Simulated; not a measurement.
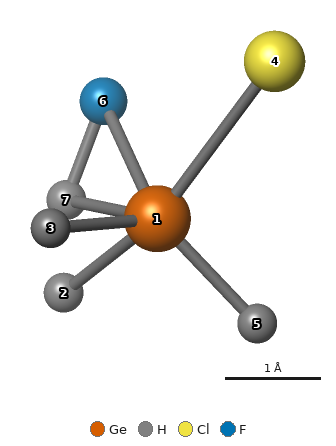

Fig. 1: The input geometry (ball-and-stick view, seen at a tilt; atoms are numbered from 1 in the order of the input). Sticks mark near contacts. Bond lengths as drawn: Cl–Ge 2.18 Å, F–Ge 2.05 Å, F–H 1.12 Å and Ge–H 1.53 to 1.95 Å.

**GeH4ClF: molecular dynamics (part 1 of 4)**

- system: GeH4ClF
- method: RKS PBE0/def2-SVP

It belongs to a series of runs on one base structure; here: dynamics from the highest image of the converged band. Figures and captions count atoms from 1; the log counts them from 0 in places.

Input file:
```yaml
crystal:
  periodic: [false, false, false]
  atoms:
    - { symbol: Ge, position_ang: [0.024946, 0.236314, -0.065159] }
    - { symbol: H, position_ang: [0.637037, -0.336396, 1.526672] }
    - { symbol: H, position_ang: [1.359663, -0.027776, -0.75786] }
    - { symbol: Cl, position_ang: [-0.927532, 1.76749, -1.295153] }
    - { symbol: H, position_ang: [-1.079584, -0.82343, -0.005133] }
    - { symbol: F, position_ang: [0.257671, 1.693876, 1.354392] }
    - { symbol: H, position_ang: [0.554699, 0.689724, 1.752241] }
basis:
  gaussian: { orbitals: def2-SVP }
hamiltonian:
  xc: pbe0
md:
  timestep: 0.5
  n_steps: 200
  ensemble: nve
  temperature: 300.0
  initial_velocities: maxwell_boltzmann
  seed: 11482
```

Launched with:
```bash
dft run input.yaml --threads 2 --pin off --max-ram 3072MiB --backend cpu --events-out ev --progress --plain --runs-dir out
```

Output:
```
Engine: dft, x86_64-unknown-linux-gnu
Functional definition: PBE0
  parameter a = 0.25
  parameter kappa = 0.804
  parameter beta = 0.06672455060314922
  exchange = (1 - a)*pbe_x(kappa = kappa, mu = beta*pi^2/3) + a*exact_x
  correlation = pbe_c(beta = beta)
870 factors; integrals over basis functions are off by at most 2.8e-4 eV
mean field evaluation 1: about -71793.6172 eV, gradient 3.0e1 eV
mean field evaluation 2: about -71791.3117 eV, gradient 4.9e1 eV
mean field evaluation 4: about -71795.0087 eV, gradient 1.4e0 eV
mean field evaluation 8: about -71795.0231 eV, gradient 1.3e-2 eV
mean field -71795.02308757 eV, -2638.4184340537 hartree, gradient 1.5e-5 eV, S^2 0.000000; 0 other end points of the search recorded, 0 dependent functions left out
the calculation of the forces begins
reference -71795.02310980 eV, -2638.4184348706 hartree; 31, 31 occupied and 53, 53 virtual orbitals, 870 factors
md step     0: t =     0.00 fs  T =   300.0 K  F+E_penalty+E_count = -71795.02308757 eV  E_kin = 0.193890 eV  conserved = -71794.82919757 eV  (24 SCF iters)
these checks for a lower state are left out or cut short: starts, cluster_reference, orbital_swaps, neighbouring_geometries, increment
870 factors; integrals over basis functions are off by at most 2.8e-4 eV
mean field evaluation 16: about -71795.0108 eV, gradient 9.9e-4 eV
mean field -71795.02140996 eV, -2638.4183724028 hartree, gradient 8.8e-5 eV, S^2 0.000000; 0 other end points of the search recorded, 0 dependent functions left out
the calculation of the forces begins
reference -71795.02143222 eV, -2638.4183732208 hartree; 31, 31 occupied and 53, 53 virtual orbitals, 870 factors
md step     1: t =     0.50 fs  T =   297.4 K  F+E_penalty+E_count = -71795.02140996 eV  E_kin = 0.192219 eV  conserved = -71794.82919122 eV  (27 SCF iters)
[... from here on the SCF iterations and repeated set-up lines of each step are left out, up to the last step ...]
md step     2: t =     1.00 fs  T =   290.0 K  F+E_penalty+E_count = -71795.01659795 eV  E_kin = 0.187431 eV  conserved = -71794.82916648 eV  (26 SCF iters)
md step     3: t =     1.50 fs  T =   278.4 K  F+E_penalty+E_count = -71795.00905563 eV  E_kin = 0.179929 eV  conserved = -71794.82912645 eV  (27 SCF iters)
md step     4: t =     2.00 fs  T =   263.6 K  F+E_penalty+E_count = -71794.99942829 eV  E_kin = 0.170352 eV  conserved = -71794.82907594 eV  (24 SCF iters)
md step     5: t =     2.50 fs  T =   246.8 K  F+E_penalty+E_count = -71794.98852640 eV  E_kin = 0.159506 eV  conserved = -71794.82902073 eV  (24 SCF iters)
md step     6: t =     3.00 fs  T =   229.4 K  F+E_penalty+E_count = -71794.97723338 eV  E_kin = 0.148266 eV  conserved = -71794.82896689 eV  (23 SCF iters)
md step     7: t =     3.50 fs  T =   212.7 K  F+E_penalty+E_count = -71794.96640869 eV  E_kin = 0.137488 eV  conserved = -71794.82892029 eV  (23 SCF iters)
md step     8: t =     4.00 fs  T =   197.9 K  F+E_penalty+E_count = -71794.95679619 eV  E_kin = 0.127910 eV  conserved = -71794.82888574 eV  (24 SCF iters)
md step     9: t =     4.50 fs  T =   185.8 K  F+E_penalty+E_count = -71794.94894786 eV  E_kin = 0.120081 eV  conserved = -71794.82886654 eV  (25 SCF iters)
md step    10: t =     5.00 fs  T =   176.9 K  F+E_penalty+E_count = -71794.94316981 eV  E_kin = 0.114305 eV  conserved = -71794.82886489 eV  (25 SCF iters)
md step    11: t =     5.50 fs  T =   171.1 K  F+E_penalty+E_count = -71794.93949312 eV  E_kin = 0.110612 eV  conserved = -71794.82888075 eV  (25 SCF iters)
md step    12: t =     6.00 fs  T =   168.3 K  F+E_penalty+E_count = -71794.93767512 eV  E_kin = 0.108763 eV  conserved = -71794.82891246 eV  (26 SCF iters)
md step    13: t =     6.50 fs  T =   167.5 K  F+E_penalty+E_count = -71794.93722895 eV  E_kin = 0.108273 eV  conserved = -71794.82895629 eV  (26 SCF iters)
md step    14: t =     7.00 fs  T =   167.8 K  F+E_penalty+E_count = -71794.93748349 eV  E_kin = 0.108476 eV  conserved = -71794.82900758 eV  (27 SCF iters)
md step    15: t =     7.50 fs  T =   168.0 K  F+E_penalty+E_count = -71794.93766774 eV  E_kin = 0.108608 eV  conserved = -71794.82905949 eV  (26 SCF iters)
md step    16: t =     8.00 fs  T =   167.0 K  F+E_penalty+E_count = -71794.93702123 eV  E_kin = 0.107917 eV  conserved = -71794.82910389 eV  (26 SCF iters)
md step    17: t =     8.50 fs  T =   163.7 K  F+E_penalty+E_count = -71794.93492306 eV  E_kin = 0.105791 eV  conserved = -71794.82913193 eV  (26 SCF iters)
md step    18: t =     9.00 fs  T =   157.7 K  F+E_penalty+E_count = -71794.93103126 eV  E_kin = 0.101896 eV  conserved = -71794.82913476 eV  (25 SCF iters)
md step    19: t =     9.50 fs  T =   149.0 K  F+E_penalty+E_count = -71794.92541533 eV  E_kin = 0.096310 eV  conserved = -71794.82910569 eV  (26 SCF iters)
md step    20: t =    10.00 fs  T =   138.6 K  F+E_penalty+E_count = -71794.91864908 eV  E_kin = 0.089606 eV  conserved = -71794.82904334 eV  (26 SCF iters)
md step    21: t =    10.50 fs  T =   128.2 K  F+E_penalty+E_count = -71794.91181528 eV  E_kin = 0.082860 eV  conserved = -71794.82895548 eV  (26 SCF iters)
md step    22: t =    11.00 fs  T =   119.9 K  F+E_penalty+E_count = -71794.90636773 eV  E_kin = 0.077507 eV  conserved = -71794.82886090 eV  (26 SCF iters)
md step    23: t =    11.50 fs  T =   116.1 K  F+E_penalty+E_count = -71794.90382662 eV  E_kin = 0.075039 eV  conserved = -71794.82878727 eV  (23 SCF iters)
md step    24: t =    12.00 fs  T =   118.5 K  F+E_penalty+E_count = -71794.90535158 eV  E_kin = 0.076590 eV  conserved = -71794.82876197 eV  (23 SCF iters)
md step    25: t =    12.50 fs  T =   127.7 K  F+E_penalty+E_count = -71794.91132966 eV  E_kin = 0.082530 eV  conserved = -71794.82879975 eV  (23 SCF iters)
md step    26: t =    13.00 fs  T =   142.8 K  F+E_penalty+E_count = -71794.92115894 eV  E_kin = 0.092265 eV  conserved = -71794.82889442 eV  (23 SCF iters)
md step    27: t =    13.50 fs  T =   161.4 K  F+E_penalty+E_count = -71794.93334987 eV  E_kin = 0.104330 eV  conserved = -71794.82902027 eV  (26 SCF iters)
md step    28: t =    14.00 fs  T =   180.7 K  F+E_penalty+E_count = -71794.94592256 eV  E_kin = 0.116780 eV  conserved = -71794.82914254 eV  (26 SCF iters)
md step    29: t =    14.50 fs  T =   197.6 K  F+E_penalty+E_count = -71794.95694258 eV  E_kin = 0.127712 eV  conserved = -71794.82923077 eV  (26 SCF iters)
md step    30: t =    15.00 fs  T =   210.0 K  F+E_penalty+E_count = -71794.96499680 eV  E_kin = 0.135729 eV  conserved = -71794.82926741 eV  (26 SCF iters)
md step    31: t =    15.50 fs  T =   217.0 K  F+E_penalty+E_count = -71794.96947597 eV  E_kin = 0.140227 eV  conserved = -71794.82924941 eV  (26 SCF iters)
md step    32: t =    16.00 fs  T =   218.9 K  F+E_penalty+E_count = -71794.97063419 eV  E_kin = 0.141449 eV  conserved = -71794.82918475 eV  (26 SCF iters)
md step    33: t =    16.50 fs  T =   217.2 K  F+E_penalty+E_count = -71794.96947188 eV  E_kin = 0.140384 eV  conserved = -71794.82908766 eV  (26 SCF iters)
md step    34: t =    17.00 fs  T =   214.4 K  F+E_penalty+E_count = -71794.96751384 eV  E_kin = 0.138539 eV  conserved = -71794.82897484 eV  (26 SCF iters)
md step    35: t =    17.50 fs  T =   213.0 K  F+E_penalty+E_count = -71794.96654126 eV  E_kin = 0.137677 eV  conserved = -71794.82886377 eV  (23 SCF iters)
md step    36: t =    18.00 fs  T =   215.9 K  F+E_penalty+E_count = -71794.96830989 eV  E_kin = 0.139538 eV  conserved = -71794.82877186 eV  (24 SCF iters)
md step    37: t =    18.50 fs  T =   225.2 K  F+E_penalty+E_count = -71794.97426762 eV  E_kin = 0.145550 eV  conserved = -71794.82871805 eV  (26 SCF iters)
md step    38: t =    19.00 fs  T =   242.2 K  F+E_penalty+E_count = -71794.98526581 eV  E_kin = 0.156546 eV  conserved = -71794.82872011 eV  (25 SCF iters)
md step    39: t =    19.50 fs  T =   266.9 K  F+E_penalty+E_count = -71795.00128116 eV  E_kin = 0.172485 eV  conserved = -71794.82879583 eV  (25 SCF iters)
md step    40: t =    20.00 fs  T =   297.4 K  F+E_penalty+E_count = -71795.02117657 eV  E_kin = 0.192222 eV  conserved = -71794.82895418 eV  (25 SCF iters)
md step    41: t =    20.50 fs  T =   330.2 K  F+E_penalty+E_count = -71795.04261681 eV  E_kin = 0.213434 eV  conserved = -71794.82918233 eV  (25 SCF iters)
md step    42: t =    21.00 fs  T =   360.4 K  F+E_penalty+E_count = -71795.06233870 eV  E_kin = 0.232911 eV  conserved = -71794.82942775 eV  (25 SCF iters)
md step    43: t =    21.50 fs  T =   382.9 K  F+E_penalty+E_count = -71795.07703040 eV  E_kin = 0.247444 eV  conserved = -71794.82958674 eV  (25 SCF iters)
md step    44: t =    22.00 fs  T =   395.1 K  F+E_penalty+E_count = -71795.08491584 eV  E_kin = 0.255382 eV  conserved = -71794.82953359 eV  (25 SCF iters)
md step    45: t =    22.50 fs  T =   399.7 K  F+E_penalty+E_count = -71795.08753687 eV  E_kin = 0.258324 eV  conserved = -71794.82921256 eV  (25 SCF iters)
md step    46: t =    23.00 fs  T =   404.8 K  F+E_penalty+E_count = -71795.09034625 eV  E_kin = 0.261594 eV  conserved = -71794.82875247 eV  (25 SCF iters)
md step    47: t =    23.50 fs  T =   421.0 K  F+E_penalty+E_count = -71795.10057407 eV  E_kin = 0.272119 eV  conserved = -71794.82845470 eV  (25 SCF iters)
md step    48: t =    24.00 fs  T =   455.2 K  F+E_penalty+E_count = -71795.12273611 eV  E_kin = 0.294168 eV  conserved = -71794.82856806 eV  (25 SCF iters)
md step    49: t =    24.50 fs  T =   504.5 K  F+E_penalty+E_count = -71795.15507589 eV  E_kin = 0.326034 eV  conserved = -71794.82904167 eV  (25 SCF iters)
md step    50: t =    25.00 fs  T =   558.2 K  F+E_penalty+E_count = -71795.19035716 eV  E_kin = 0.360794 eV  conserved = -71794.82956293 eV  (25 SCF iters)
md step    51: t =    25.50 fs  T =   604.4 K  F+E_penalty+E_count = -71795.22047373 eV  E_kin = 0.390640 eV  conserved = -71794.82983339 eV  (26 SCF iters)
md step    52: t =    26.00 fs  T =   636.3 K  F+E_penalty+E_count = -71795.24098216 eV  E_kin = 0.411219 eV  conserved = -71794.82976279 eV  (25 SCF iters)
md step    53: t =    26.50 fs  T =   654.8 K  F+E_penalty+E_count = -71795.25264761 eV  E_kin = 0.423198 eV  conserved = -71794.82944933 eV  (25 SCF iters)
md step    54: t =    27.00 fs  T =   667.0 K  F+E_penalty+E_count = -71795.26013290 eV  E_kin = 0.431080 eV  conserved = -71794.82905330 eV  (25 SCF iters)
md step    55: t =    27.50 fs  T =   682.1 K  F+E_penalty+E_count = -71795.26954891 eV  E_kin = 0.440833 eV  conserved = -71794.82871570 eV  (25 SCF iters)
md step    56: t =    28.00 fs  T =   708.1 K  F+E_penalty+E_count = -71795.28619528 eV  E_kin = 0.457664 eV  conserved = -71794.82853147 eV  (25 SCF iters)
md step    57: t =    28.50 fs  T =   749.5 K  F+E_penalty+E_count = -71795.31298031 eV  E_kin = 0.484425 eV  conserved = -71794.82855522 eV  (25 SCF iters)
md step    58: t =    29.00 fs  T =   805.7 K  F+E_penalty+E_count = -71795.34951937 eV  E_kin = 0.520715 eV  conserved = -71794.82880402 eV  (26 SCF iters)
md step    59: t =    29.50 fs  T =   870.6 K  F+E_penalty+E_count = -71795.39190721 eV  E_kin = 0.562664 eV  conserved = -71794.82924280 eV  (26 SCF iters)
md step    60: t =    30.00 fs  T =   934.0 K  F+E_penalty+E_count = -71795.43340307 eV  E_kin = 0.603653 eV  conserved = -71794.82975024 eV  (25 SCF iters)
md step    61: t =    30.50 fs  T =   984.7 K  F+E_penalty+E_count = -71795.46648227 eV  E_kin = 0.636383 eV  conserved = -71794.83009928 eV  (25 SCF iters)
md step    62: t =    31.00 fs  T =  1015.6 K  F+E_penalty+E_count = -71795.48639912 eV  E_kin = 0.656374 eV  conserved = -71794.83002511 eV  (25 SCF iters)
md step    63: t =    31.50 fs  T =  1029.8 K  F+E_penalty+E_count = -71795.49503149 eV  E_kin = 0.665591 eV  conserved = -71794.82944085 eV  (25 SCF iters)
md step    64: t =    32.00 fs  T =  1041.4 K  F+E_penalty+E_count = -71795.50175844 eV  E_kin = 0.673088 eV  conserved = -71794.82867081 eV  (25 SCF iters)
md step    65: t =    32.50 fs  T =  1067.6 K  F+E_penalty+E_count = -71795.51830816 eV  E_kin = 0.689983 eV  conserved = -71794.82832549 eV  (25 SCF iters)
md step    66: t =    33.00 fs  T =  1115.7 K  F+E_penalty+E_count = -71795.54982563 eV  E_kin = 0.721102 eV  conserved = -71794.82872380 eV  (25 SCF iters)
md step    67: t =    33.50 fs  T =  1177.2 K  F+E_penalty+E_count = -71795.59034885 eV  E_kin = 0.760820 eV  conserved = -71794.82952880 eV  (25 SCF iters)
md step    68: t =    34.00 fs  T =  1234.0 K  F+E_penalty+E_count = -71795.62764942 eV  E_kin = 0.797528 eV  conserved = -71794.83012121 eV  (26 SCF iters)
md step    69: t =    34.50 fs  T =  1272.1 K  F+E_penalty+E_count = -71795.65233677 eV  E_kin = 0.822161 eV  conserved = -71794.83017621 eV  (25 SCF iters)
md step    70: t =    35.00 fs  T =  1289.2 K  F+E_penalty+E_count = -71795.66301494 eV  E_kin = 0.833228 eV  conserved = -71794.82978706 eV  (25 SCF iters)
md step    71: t =    35.50 fs  T =  1293.6 K  F+E_penalty+E_count = -71795.66527240 eV  E_kin = 0.836041 eV  conserved = -71794.82923116 eV  (26 SCF iters)
md step    72: t =    36.00 fs  T =  1297.9 K  F+E_penalty+E_count = -71795.66758565 eV  E_kin = 0.838830 eV  conserved = -71794.82875568 eV  (25 SCF iters)
md step    73: t =    36.50 fs  T =  1313.4 K  F+E_penalty+E_count = -71795.67738904 eV  E_kin = 0.848880 eV  conserved = -71794.82850934 eV  (25 SCF iters)
md step    74: t =    37.00 fs  T =  1346.1 K  F+E_penalty+E_count = -71795.69857181 eV  E_kin = 0.870015 eV  conserved = -71794.82855669 eV  (25 SCF iters)
md step    75: t =    37.50 fs  T =  1394.8 K  F+E_penalty+E_count = -71795.73036409 eV  E_kin = 0.901468 eV  conserved = -71794.82889586 eV  (25 SCF iters)
md step    76: t =    38.00 fs  T =  1451.3 K  F+E_penalty+E_count = -71795.76740986 eV  E_kin = 0.937964 eV  conserved = -71794.82944618 eV  (26 SCF iters)
md step    77: t =    38.50 fs  T =  1502.7 K  F+E_penalty+E_count = -71795.80120801 eV  E_kin = 0.971197 eV  conserved = -71794.83001144 eV  (25 SCF iters)
md step    78: t =    39.00 fs  T =  1536.6 K  F+E_penalty+E_count = -71795.82336155 eV  E_kin = 0.993082 eV  conserved = -71794.83027976 eV  (25 SCF iters)
md step    79: t =    39.50 fs  T =  1547.9 K  F+E_penalty+E_count = -71795.83040074 eV  E_kin = 1.000436 eV  conserved = -71794.82996459 eV  (26 SCF iters)
md step    80: t =    40.00 fs  T =  1545.2 K  F+E_penalty+E_count = -71795.82779843 eV  E_kin = 0.998678 eV  conserved = -71794.82912036 eV  (25 SCF iters)
md step    81: t =    40.50 fs  T =  1547.7 K  F+E_penalty+E_count = -71795.82863027 eV  E_kin = 1.000304 eV  conserved = -71794.82832657 eV  (25 SCF iters)
md step    82: t =    41.00 fs  T =  1572.8 K  F+E_penalty+E_count = -71795.84478540 eV  E_kin = 1.016513 eV  conserved = -71794.82827193 eV  (25 SCF iters)
md step    83: t =    41.50 fs  T =  1621.6 K  F+E_penalty+E_count = -71795.87705503 eV  E_kin = 1.048047 eV  conserved = -71794.82900778 eV  (25 SCF iters)
md step    84: t =    42.00 fs  T =  1678.1 K  F+E_penalty+E_count = -71795.91442307 eV  E_kin = 1.084539 eV  conserved = -71794.82988386 eV  (25 SCF iters)
md step    85: t =    42.50 fs  T =  1722.3 K  F+E_penalty+E_count = -71795.94341035 eV  E_kin = 1.113143 eV  conserved = -71794.83026708 eV  (25 SCF iters)
md step    86: t =    43.00 fs  T =  1744.6 K  F+E_penalty+E_count = -71795.95759210 eV  E_kin = 1.127553 eV  conserved = -71794.83003890 eV  (26 SCF iters)
md step    87: t =    43.50 fs  T =  1749.0 K  F+E_penalty+E_count = -71795.95987344 eV  E_kin = 1.130406 eV  conserved = -71794.82946710 eV  (25 SCF iters)
md step    88: t =    44.00 fs  T =  1748.3 K  F+E_penalty+E_count = -71795.95877991 eV  E_kin = 1.129898 eV  conserved = -71794.82888223 eV  (25 SCF iters)
md step    89: t =    44.50 fs  T =  1755.9 K  F+E_penalty+E_count = -71795.96336968 eV  E_kin = 1.134860 eV  conserved = -71794.82850989 eV  (25 SCF iters)
md step    90: t =    45.00 fs  T =  1781.0 K  F+E_penalty+E_count = -71795.97952576 eV  E_kin = 1.151069 eV  conserved = -71794.82845638 eV  (25 SCF iters)
md step    91: t =    45.50 fs  T =  1824.8 K  F+E_penalty+E_count = -71796.00811123 eV  E_kin = 1.179373 eV  conserved = -71794.82873870 eV  (26 SCF iters)
md step    92: t =    46.00 fs  T =  1880.5 K  F+E_penalty+E_count = -71796.04467353 eV  E_kin = 1.215384 eV  conserved = -71794.82928997 eV  (26 SCF iters)
md step    93: t =    46.50 fs  T =  1935.2 K  F+E_penalty+E_count = -71796.08063741 eV  E_kin = 1.250708 eV  conserved = -71794.82992987 eV  (25 SCF iters)
md step    94: t =    47.00 fs  T =  1974.3 K  F+E_penalty+E_count = -71796.10634013 eV  E_kin = 1.275992 eV  conserved = -71794.83034803 eV  (25 SCF iters)
md step    95: t =    47.50 fs  T =  1989.4 K  F+E_penalty+E_count = -71796.11592952 eV  E_kin = 1.285722 eV  conserved = -71794.83020713 eV  (25 SCF iters)
md step    96: t =    48.00 fs  T =  1984.9 K  F+E_penalty+E_count = -71796.11226849 eV  E_kin = 1.282825 eV  conserved = -71794.82944371 eV  (25 SCF iters)
md step    97: t =    48.50 fs  T =  1978.7 K  F+E_penalty+E_count = -71796.10735914 eV  E_kin = 1.278813 eV  conserved = -71794.82854628 eV  (25 SCF iters)
md step    98: t =    49.00 fs  T =  1990.5 K  F+E_penalty+E_count = -71796.11475867 eV  E_kin = 1.286475 eV  conserved = -71794.82828384 eV  (25 SCF iters)
md step    99: t =    49.50 fs  T =  2026.2 K  F+E_penalty+E_count = -71796.13842853 eV  E_kin = 1.309522 eV  conserved = -71794.82890670 eV  (25 SCF iters)
md step   100: t =    50.00 fs  T =  2072.3 K  F+E_penalty+E_count = -71796.16918848 eV  E_kin = 1.339342 eV  conserved = -71794.82984690 eV  (24 SCF iters)
md step   101: t =    50.50 fs  T =  2108.1 K  F+E_penalty+E_count = -71796.19281729 eV  E_kin = 1.362444 eV  conserved = -71794.83037365 eV  (25 SCF iters)
md step   102: t =    51.00 fs  T =  2120.7 K  F+E_penalty+E_count = -71796.20086605 eV  E_kin = 1.370619 eV  conserved = -71794.83024727 eV  (25 SCF iters)
md step   103: t =    51.50 fs  T =  2112.1 K  F+E_penalty+E_count = -71796.19471873 eV  E_kin = 1.365023 eV  conserved = -71794.82969571 eV  (25 SCF iters)
md step   104: t =    52.00 fs  T =  2094.2 K  F+E_penalty+E_count = -71796.18257055 eV  E_kin = 1.353499 eV  conserved = -71794.82907156 eV  (25 SCF iters)
md step   105: t =    52.50 fs  T =  2081.8 K  F+E_penalty+E_count = -71796.17408219 eV  E_kin = 1.345448 eV  conserved = -71794.82863415 eV  (25 SCF iters)
md step   106: t =    53.00 fs  T =  2085.2 K  F+E_penalty+E_count = -71796.17617066 eV  E_kin = 1.347659 eV  conserved = -71794.82851146 eV  (25 SCF iters)
md step   107: t =    53.50 fs  T =  2107.5 K  F+E_penalty+E_count = -71796.19079014 eV  E_kin = 1.362056 eV  conserved = -71794.82873388 eV  (28 SCF iters)
```

Run time: the PBE0/def2-SVP dynamics run behind this (7 atoms in its input) needed 3.9 min of wall time on 2 threads of Intel Xeon Platinum 8488C (Sapphire Rapids), with a peak memory of 0.19 GiB. The host was shared with other jobs. The program was a development build.
